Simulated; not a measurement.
Run report: CH7FOSi2, molecular dynamics (part 1 of 2)

- system: CH7FOSi2
- method: RKS r2SCAN-D4/STO-3G

One setting was made poor on purpose. It belongs to a series of runs on one base structure; here: dynamics from the start. Figures and captions count atoms from 1; the log counts them from 0 in places.

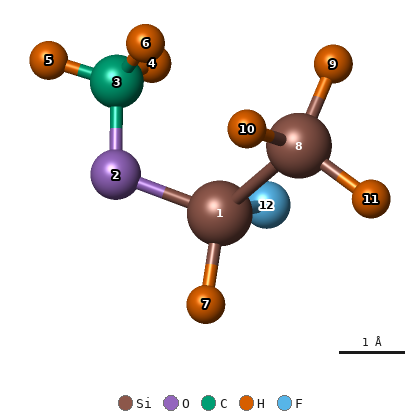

The structure as given in the input (ball-and-stick view, seen at an oblique angle; atoms are numbered from 1 in the order of the input).

**Input**
```yaml
crystal:
  periodic: [false, false, false]
  atoms:
    - { symbol: Si, position_ang: [0.089062, -0.045147, 0.02636] }
    - { symbol: O, position_ang: [0.188607, -0.28858, 1.732581] }
    - { symbol: C, position_ang: [-1.145781, -0.32737, 2.322418] }
    - { symbol: H, position_ang: [-1.78536, -1.146888, 1.923507] }
    - { symbol: H, position_ang: [-1.023628, -0.50052, 3.409296] }
    - { symbol: H, position_ang: [-1.71211, 0.624427, 2.197196] }
    - { symbol: H, position_ang: [1.487761, 0.019975, -0.370641] }
    - { symbol: Si, position_ang: [-1.073145, 1.818524, -0.588496] }
    - { symbol: H, position_ang: [-2.50292, 1.604755, -0.54476] }
    - { symbol: H, position_ang: [-0.764793, 2.930003, 0.284427] }
    - { symbol: H, position_ang: [-0.728105, 2.21003, -1.937607] }
    - { symbol: F, position_ang: [-0.588186, -1.400607, -0.618681] }
basis:
  gaussian: { orbitals: STO-3G }
hamiltonian:
  xc: r2scan
  dispersion: d4
md:
  timestep: 3.0
  n_steps: 40
  ensemble: nvt_langevin
  temperature: 1000.0
  initial_velocities: maxwell_boltzmann
  seed: 275850
  friction: 0.02
```

Hardware: 1 thread of AMD EPYC (Zen 5), 64 GiB of memory available, shared host.

Launched with:
```bash
dft run input.yaml --threads 1 --pin off --max-ram 2048MiB --backend cpu --events-out ev --progress --plain --runs-dir out
```

**The program's output**
```
Engine: dft, x86_64-unknown-linux-gnu
Functional definition: r2SCAN
  parameter k0 = 0.174
  parameter k1 = 0.065
  parameter a1 = 4.9479
  exchange = r2scan_x(k0 = k0, k1 = k1, a1 = a1)
  correlation = r2scan_c
558 factors; integrals over basis functions are off by at most 1.2e-5 eV
mean field evaluation 1: about -21401.9957 eV, gradient 2.9e1 eV
mean field evaluation 2: about -21398.6530 eV, gradient 4.5e1 eV
mean field evaluation 4: about -21404.8111 eV, gradient 2.0e0 eV
mean field evaluation 8: about -21404.7317 eV, gradient 2.6e-2 eV
mean field -21404.73168023 eV, -786.6093806001 hartree, gradient 4.5e-5 eV, S^2 0.000000; 0 other end points of the search recorded, 0 dependent functions left out
the calculation of the forces begins
reference -21404.73168702 eV, -786.6093808499 hartree; 29, 29 occupied and 11, 11 virtual orbitals, 558 factors
md step     0: t =     0.00 fs  T =   916.7 K  F+E_penalty+E_count = -21404.79625231 eV  E_kin = 1.421860 eV  (22 SCF iters)
these checks for a lower state are left out or cut short: starts, cluster_reference, orbital_swaps, neighbouring_geometries, increment
558 factors; integrals over basis functions are off by at most 1.1e-5 eV
mean field evaluation 16: about -21404.2857 eV, gradient 1.0e-1 eV
mean field -21404.18571094 eV, -786.5893165990 hartree, gradient 1.8e-5 eV, S^2 0.000000; 0 other end points of the search recorded, 0 dependent functions left out
[... from here on the field's lines of each further geometry are left out, up to the last ...]
md step     1: t =     3.00 fs  T =   600.7 K  F+E_penalty+E_count = -21404.24989142 eV  E_kin = 0.931823 eV  (26 SCF iters, 5 dispersion substeps)
md step     2: t =     6.00 fs  T =   457.6 K  F+E_penalty+E_count = -21403.92235866 eV  E_kin = 0.709720 eV  (27 SCF iters, 5 dispersion substeps)
md step     3: t =     9.00 fs  T =   406.3 K  F+E_penalty+E_count = -21403.83586284 eV  E_kin = 0.630219 eV  (27 SCF iters, 5 dispersion substeps)
md step     4: t =    12.00 fs  T =   597.5 K  F+E_penalty+E_count = -21404.14452857 eV  E_kin = 0.926776 eV  (26 SCF iters, 5 dispersion substeps)
md step     5: t =    15.00 fs  T =   541.8 K  F+E_penalty+E_count = -21404.04313395 eV  E_kin = 0.840400 eV  (26 SCF iters, 5 dispersion substeps)
md step     6: t =    18.00 fs  T =   635.5 K  F+E_penalty+E_count = -21404.22595290 eV  E_kin = 0.985690 eV  (26 SCF iters, 5 dispersion substeps)
md step     7: t =    21.00 fs  T =   554.3 K  F+E_penalty+E_count = -21403.79848550 eV  E_kin = 0.859861 eV  (25 SCF iters, 5 dispersion substeps)
md step     8: t =    24.00 fs  T =   792.6 K  F+E_penalty+E_count = -21403.92773594 eV  E_kin = 1.229435 eV  (24 SCF iters, 5 dispersion substeps)
md step     9: t =    27.00 fs  T =   816.9 K  F+E_penalty+E_count = -21403.90216823 eV  E_kin = 1.267080 eV  (25 SCF iters, 5 dispersion substeps)
md step    10: t =    30.00 fs  T =   750.5 K  F+E_penalty+E_count = -21403.88983197 eV  E_kin = 1.164131 eV  (25 SCF iters, 5 dispersion substeps)
md step    11: t =    33.00 fs  T =   635.6 K  F+E_penalty+E_count = -21403.72369074 eV  E_kin = 0.985927 eV  (24 SCF iters, 5 dispersion substeps)
md step    12: t =    36.00 fs  T =   570.6 K  F+E_penalty+E_count = -21403.68145295 eV  E_kin = 0.885052 eV  (25 SCF iters, 5 dispersion substeps)
md step    13: t =    39.00 fs  T =   803.4 K  F+E_penalty+E_count = -21403.85836232 eV  E_kin = 1.246146 eV  (26 SCF iters, 5 dispersion substeps)
md step    14: t =    42.00 fs  T =  1045.1 K  F+E_penalty+E_count = -21403.81655284 eV  E_kin = 1.621039 eV  (26 SCF iters, 5 dispersion substeps)
md step    15: t =    45.00 fs  T =  1186.7 K  F+E_penalty+E_count = -21404.25144718 eV  E_kin = 1.840637 eV  (26 SCF iters, 5 dispersion substeps)
md step    16: t =    48.00 fs  T =   996.3 K  F+E_penalty+E_count = -21403.55033457 eV  E_kin = 1.545415 eV  (26 SCF iters, 7 dispersion substeps)
md step    17: t =    51.00 fs  T =   824.3 K  F+E_penalty+E_count = -21402.39939025 eV  E_kin = 1.278574 eV  (43 SCF iters, 7 dispersion substeps)
md step    18: t =    54.00 fs  T =   827.5 K  F+E_penalty+E_count = -21402.15902487 eV  E_kin = 1.283545 eV  (27 SCF iters, 7 dispersion substeps)
md step    19: t =    57.00 fs  T =  1240.2 K  F+E_penalty+E_count = -21402.19490381 eV  E_kin = 1.923736 eV  (25 SCF iters, 7 dispersion substeps)
md step    20: t =    60.00 fs  T =  2540.4 K  F+E_penalty+E_count = -21400.26727420 eV  E_kin = 3.940530 eV  (33 SCF iters, 7 dispersion substeps)
md step    21: t =    63.00 fs  T =  1179.4 K  F+E_penalty+E_count = -21398.16304064 eV  E_kin = 1.829340 eV  (35 SCF iters, 13 dispersion substeps)
md step    22: t =    66.00 fs  T =  1461.5 K  F+E_penalty+E_count = -21398.63522806 eV  E_kin = 2.267002 eV  (28 SCF iters, 13 dispersion substeps)
md step    23: t =    69.00 fs  T =  3221.8 K  F+E_penalty+E_count = -21398.09383339 eV  E_kin = 4.997406 eV  (28 SCF iters, 13 dispersion substeps)
md step    24: t =    72.00 fs  T =  5562.8 K  F+E_penalty+E_count = -21396.22768907 eV  E_kin = 8.628550 eV  (40 SCF iters, 13 dispersion substeps)
md step    25: t =    75.00 fs  T =  4566.0 K  F+E_penalty+E_count = -21394.01590117 eV  E_kin = 7.082453 eV  (30 SCF iters, 17 dispersion substeps)
md step    26: t =    78.00 fs  T =  6138.5 K  F+E_penalty+E_count = -21389.49276099 eV  E_kin = 9.521588 eV  (40 SCF iters, 17 dispersion substeps)
md step    27: t =    81.00 fs  T =  7256.4 K  F+E_penalty+E_count = -21386.49474857 eV  E_kin = 11.255581 eV  (54 SCF iters, 17 dispersion substeps)
md step    28: t =    84.00 fs  T =  5672.8 K  F+E_penalty+E_count = -21384.64248073 eV  E_kin = 8.799236 eV  (43 SCF iters, 15 dispersion substeps)
md step    29: t =    87.00 fs  T =  5228.5 K  F+E_penalty+E_count = -21384.45170092 eV  E_kin = 8.110084 eV  (49 SCF iters, 15 dispersion substeps)
md step    30: t =    90.00 fs  T =  3941.6 K  F+E_penalty+E_count = -21384.36023068 eV  E_kin = 6.113841 eV  (1044 SCF iters, 15 dispersion substeps)
md step    31: t =    93.00 fs  T =  3313.6 K  F+E_penalty+E_count = -21384.23740807 eV  E_kin = 5.139787 eV  (217 SCF iters, 15 dispersion substeps)
md step    32: t =    96.00 fs  T =  2689.8 K  F+E_penalty+E_count = -21384.00385624 eV  E_kin = 4.172158 eV  (287 SCF iters, 15 dispersion substeps)
md step    33: t =    99.00 fs  T =  2964.4 K  F+E_penalty+E_count = -21384.42909113 eV  E_kin = 4.598208 eV  (593 SCF iters, 15 dispersion substeps)
md step    34: t =   102.00 fs  T =  2859.6 K  F+E_penalty+E_count = -21384.57592851 eV  E_kin = 4.435563 eV  (825 SCF iters, 15 dispersion substeps)
md step    35: t =   105.00 fs  T =  2714.6 K  F+E_penalty+E_count = -21384.66321728 eV  E_kin = 4.210666 eV  (482 SCF iters, 15 dispersion substeps)
md step    36: t =   108.00 fs  T =  2373.6 K  F+E_penalty+E_count = -21384.20978548 eV  E_kin = 3.681748 eV  (418 SCF iters, 15 dispersion substeps)
md step    37: t =   111.00 fs  T =  2571.5 K  F+E_penalty+E_count = -21384.66359360 eV  E_kin = 3.988740 eV  (449 SCF iters, 15 dispersion substeps)
md step    38: t =   114.00 fs  T =  2234.0 K  F+E_penalty+E_count = -21384.34298651 eV  E_kin = 3.465143 eV  (339 SCF iters, 15 dispersion substeps)
md step    39: t =   117.00 fs  T =  2268.6 K  F+E_penalty+E_count = -21384.37488977 eV  E_kin = 3.518815 eV  (408 SCF iters, 15 dispersion substeps)
the calculation of the forces begins
reference -21384.63780946 eV, -785.8709444697 hartree; 29, 29 occupied and 11, 11 virtual orbitals, 533 factors
533 factors; integrals over basis functions are off by at most 1.6e-5 eV
mean field evaluation 1216: about -21380.1583 eV, gradient 2.0e1 eV
mean field evaluation 1248: about -21384.6378 eV, gradient 5.3e-4 eV
mean field evaluation 1280: about -21384.6378 eV, gradient 3.4e-3 eV
mean field evaluation 1312: about -21384.6378 eV, gradient 2.3e-2 eV
mean field evaluation 1344: about -21384.6377 eV, gradient 8.7e-2 eV
mean field evaluation 1376: about -21384.6378 eV, gradient 4.6e-3 eV
mean field evaluation 1408: about -21384.6378 eV, gradient 2.6e-7 eV
mean field evaluation 1440: about -21384.6378 eV, gradient 1.0e-7 eV
mean field evaluation 1472: about -21383.8447 eV, gradient 1.3e1 eV
mean field evaluation 1504: about -21384.6378 eV, gradient 4.1e-2 eV
mean field evaluation 1536: about -21384.6378 eV, gradient 3.1e-6 eV
mean field evaluation 1568: about -21384.6378 eV, gradient 7.4e-4 eV
mean field evaluation 1600: about -21384.6378 eV, gradient 1.5e-5 eV
mean field evaluation 1632: about -21384.6378 eV, gradient 3.3e-3 eV
mean field evaluation 1664: about -21384.6378 eV, gradient 1.4e-6 eV
mean field evaluation 1696: about -21384.6378 eV, gradient 1.5e-6 eV
mean field evaluation 1728: about -21384.6378 eV, gradient 1.2e-7 eV
mean field evaluation 1760: about -21384.6378 eV, gradient 9.7e-8 eV
mean field evaluation 1792: about -21384.6378 eV, gradient 7.8e-8 eV
mean field evaluation 1824: about -21384.6378 eV, gradient 4.6e-8 eV
mean field evaluation 1856: about -21384.6378 eV, gradient 3.2e-3 eV
mean field evaluation 1888: about -21384.6309 eV, gradient 6.7e-1 eV
mean field evaluation 1920: about -21384.6377 eV, gradient 5.3e-2 eV
mean field evaluation 1952: about -21384.6378 eV, gradient 2.4e-3 eV
mean field evaluation 1984: about -21384.6377 eV, gradient 6.3e-2 eV
mean field evaluation 2016: about -21384.6378 eV, gradient 2.8e-2 eV
mean field evaluation 2048: about -21384.6378 eV, gradient 1.8e-2 eV
mean field evaluation 2080: about -21384.6378 eV, gradient 1.4e-2 eV
mean field evaluation 2112: about -21384.6378 eV, gradient 6.0e-3 eV
mean field evaluation 2144: about -21384.6378 eV, gradient 2.4e-2 eV
mean field evaluation 2176: about -21384.6378 eV, gradient 1.2e-3 eV
mean field evaluation 2208: about -21384.6378 eV, gradient 2.2e-8 eV
mean field evaluation 2240: about -21384.6378 eV, gradient 2.3e-2 eV
mean field evaluation 2272: about -21384.6378 eV, gradient 2.0e-6 eV
mean field evaluation 2304: about -21384.6378 eV, gradient 1.7e-2 eV
mean field evaluation 2336: about -21384.6378 eV, gradient 2.6e-2 eV
mean field -21384.63779468 eV, -785.8709439263 hartree, gradient 1.2e-11 eV, S^2 0.000000; 6 other end points of the search recorded, 0 dependent functions left out
the calculation of the forces begins
reference -21384.63780946 eV, -785.8709444696 hartree; 29, 29 occupied and 11, 11 virtual orbitals, 533 factors
md step    40: t =   120.00 fs  T =  2044.3 K  F+E_penalty+E_count = -21384.68839387 eV  E_kin = 3.170893 eV  (5404 SCF iters, 15 dispersion substeps)
```

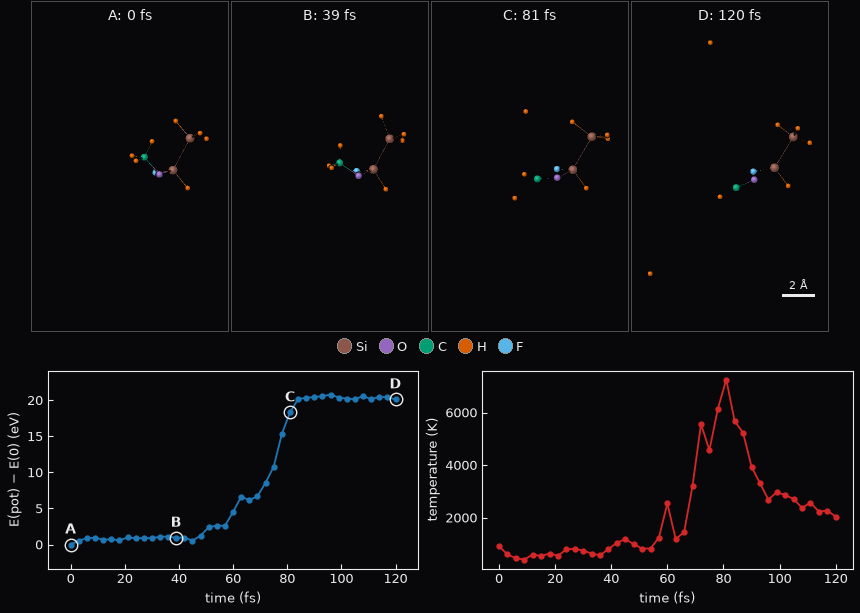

Frames of the molecular dynamics (ball-and-stick, seen at a tilt) above the curves, on which the letters mark them. The trajectory kept here has 41 frames over 120 fs. The temperature starts at 917 K, ranges from 406 to 7256 K and averages 3467 K over the second half. The potential energy ends 20.108 eV above its first value. After an unweighted best fit of the last frame on the first, the root-mean-square displacement is 3.90 Å, and H5 has moved furthest (8.93 Å).

```
Total energy: -21384.68840866 eV, -785.8728039557 hartree
Atom 0 at    -0.360138     0.124980    -0.280291 Å, force     0.558173     0.332329    -0.305961 eV/Å
Atom 1 at     0.248749    -0.312770     1.712967 Å, force    -0.739676    -2.921330     1.766591 eV/Å
Atom 2 at    -0.108346    -1.407782     2.263165 Å, force     1.083436     3.316082    -1.652632 eV/Å
Atom 3 at    -4.100504    -6.390569    -3.071924 Å, force     0.002556     0.004621    -0.000005 eV/Å
Atom 4 at     3.285222    -5.649784     9.472000 Å, force     0.000246     0.001214    -0.001046 eV/Å
Atom 5 at    -7.977044     3.569031     2.602269 Å, force     0.005977    -0.000549    -0.002652 eV/Å
Atom 6 at     0.756567    -0.365427    -1.076913 Å, force     0.321680    -0.093260     0.177899 eV/Å
Atom 7 at    -1.318131     1.923092    -1.341136 Å, force    -2.983018    -2.339316     1.019178 eV/Å
Atom 8 at    -2.828165     1.451943    -1.382075 Å, force     2.336696     1.409205     0.400493 eV/Å
Atom 9 at    -0.941011     3.088956    -0.577468 Å, force    -0.290621     0.361271    -0.412740 eV/Å
Atom 10 at    -0.942215     1.769032    -2.700445 Å, force     0.670825     0.512867    -0.674656 eV/Å
Atom 11 at    -1.288224    -1.171758    -0.015064 Å, force    -0.966274    -0.583134    -0.314469 eV/Å
Dipole moment:     0.820067     1.365608    -1.149309 e Å
```

**Trajectory as extended XYZ (Å, eV, eV/Å), 17 of the 41 frames kept, from step=0 to step=40**
```
12
Properties=species:S:1:pos:R:3:forces:R:3 step=0 time_fs=0.0 energy=-21404.79625 temperature=916.7
Si    0.0891   -0.0451    0.0264    0.0065   0.0013  -0.0046
O     0.1886   -0.2886    1.7326   -0.0038   0.0022  -0.0025
C    -1.1458   -0.3274    2.3224    0.0088   0.0092   0.0008
H    -1.7854   -1.1469    1.9235   -0.0048  -0.0054  -0.0004
H    -1.0236   -0.5005    3.4093   -0.0037  -0.0003  -0.0010
H    -1.7121    0.6244    2.1972    0.0021  -0.0045   0.0015
H     1.4878    0.0200   -0.3706    0.0045  -0.0051   0.0006
Si   -1.0731    1.8185   -0.5885   -0.0087  -0.0066   0.0030
H    -2.5029    1.6048   -0.5448   -0.0031   0.0085  -0.0024
H    -0.7648    2.9300    0.2844   -0.0003  -0.0034   0.0010
H    -0.7281    2.2100   -1.9376    0.0016  -0.0048   0.0016
F    -0.5882   -1.4006   -0.6187    0.0011   0.0089   0.0024
12
Properties=species:S:1:pos:R:3:forces:R:3 step=2 time_fs=6.0 energy=-21403.92236 temperature=457.6
Si    0.0857   -0.0374    0.0285   -0.8678  -1.1529  -0.7340
O     0.2587   -0.2901    1.7239   -2.6461   0.4885   1.3091
C    -1.1786   -0.3014    2.3681    3.9801   0.5606   2.5003
H    -1.6728   -1.1872    2.0434   -1.2011  -1.3371  -0.5408
H    -1.0088   -0.3815    3.5294   -0.0931  -0.1172  -2.3383
H    -1.8154    0.5911    2.2782    0.0713   0.3754  -0.8372
H     1.4338    0.1516   -0.4605    0.2936  -0.3908   0.0292
Si   -1.0522    1.7957   -0.6071   -1.1501   1.7066  -1.3651
H    -2.4776    1.6968   -0.7144   -0.6119  -0.4462   1.2294
H    -0.7658    3.0710    0.0771    0.0279  -0.7511  -0.1043
H    -1.0551    2.1232   -2.0364    1.3365  -0.2247   0.2437
F    -0.6647   -1.4210   -0.6224    0.8607   1.2888   0.6078
```

The r2SCAN-D4/STO-3G dynamics run behind this (12 atoms in its input) took 11 min of wall time on one thread of AMD EPYC 9R45 (Zen 5). The machine was shared, so the time is rough. The program was a development build.
